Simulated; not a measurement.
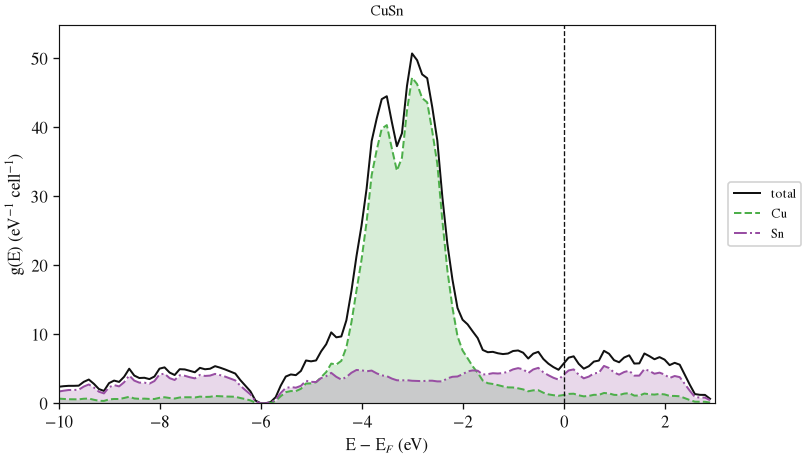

Write a caption that states what the plot shows.

Density of states of CuSn (amorphous cell), 16 atoms in the cell. DFT PBE, scalar-relativistic, plane waves, PAW, no spin polarisation, 4×5×5 k mesh, 420 eV cutoff, Gaussian smearing of 0.1 eV. Energies are counted from the Fermi level. The partial curves are projected on Löwdin-orthogonalised atomic shells.

It is a metal. The density of states at the Fermi level is about 5.9 per eV and cell (mean within 0.25 eV), or 0.37 per atom. By projected weight, the states within 0.3 eV of the Fermi level are Sn (75 %) and Cu (25 %).

Run time: the PBE single point behind this (16 atoms in its input) needed 8.9 min (wall time) on 2 threads of Arm Neoverse N1, with a peak memory of 1.9 GiB. The host was shared, so the time is rough. The program was a development build.
